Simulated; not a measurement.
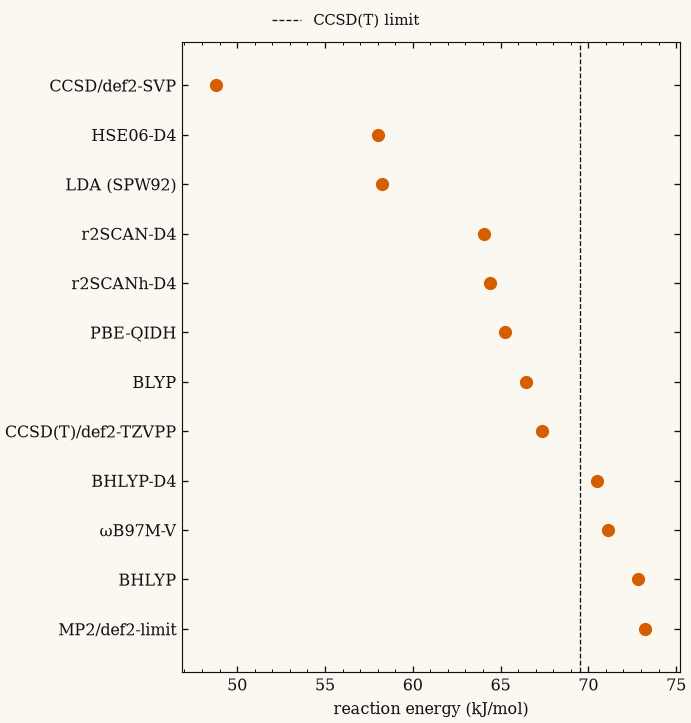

Electronic reaction energy of CH₇FGeSi (F[SiH2][CH2][GeH3]) + SiPH₅O (OP[SiH3]) → Si₂PH₆F (F[SiH2]P[SiH3]) + CH₆GeO (O[CH2][GeH3]) (SMILES in brackets) at several levels (functionals in def2-TZVPP unless a basis is named), isolated molecules at PBE0-D4 triple-zeta geometries, minima by their frequencies, no zero-point or thermal terms. The line is frozen-core CCSD(T) at the basis limit (MP2 extrapolated from triple and quadruple zeta, plus CCSD(T) less MP2 in a smaller set). PBE-QIDH holds a correlation term that converges slowly with the basis, so part of the distance to the limit is basis error. No dispersion term is added to PBE-QIDH, BLYP and BHLYP. The distance of CCSD/def2-SVP and CCSD(T)/def2-TZVPP to the limit includes basis error.

Question: What range do the values span, the line included?

Answer: From 48.8 kJ/mol (CCSD/def2-SVP) to 73.3 kJ/mol (MP2/def2-limit).

Question: Give the values.

Answer:
```tsv
level	kJ/mol	less CCSD(T) limit
CCSD/def2-SVP	48.8	−20.7
HSE06-D4	58.0	−11.5
LDA (SPW92)	58.3	−11.2
r2SCAN-D4	64.0	−5.5
r2SCANh-D4	64.4	−5.1
PBE-QIDH	65.3	−4.3
BLYP	66.4	−3.1
CCSD(T)/def2-TZVPP	67.4	−2.1
BHLYP-D4	70.5	1.0
ωB97M-V	71.1	1.6
BHLYP	72.8	3.3
MP2/def2-limit	73.3	3.7
CCSD(T) limit	69.5	0.0
```

Note: no scalar relativity up to krypton; outer-core shells are correlated without core-valence functions, which makes the correlated values less sure; one conformer of each flexible molecule.
